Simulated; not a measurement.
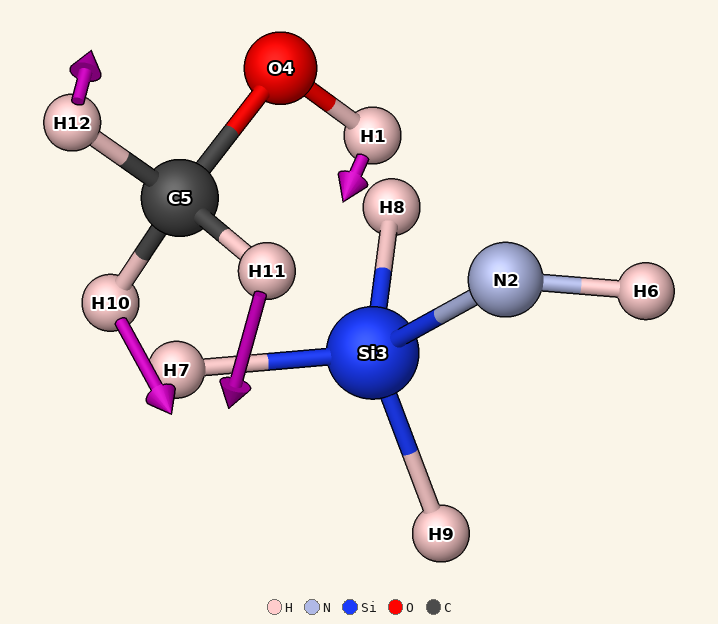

The arrows show one normal mode. Charge 0, doublet. Harmonic vibrations computed with UKS PBE0-D4/def2-TZVP at a stationary point of the same level.

What kind of motion is it?

Mostly H–C–H bending.

At what wavenumber does it lie?

1508 cm⁻¹; it is mode 22 of 30 counted from the lowest.

Cost: the PBE0-D4/def2-TZVP vibrational analysis behind this (12 atoms in its input) took 32 s of wall time on 8 threads of AMD EPYC 9R45. The host was shared with other jobs. The program was a development build.
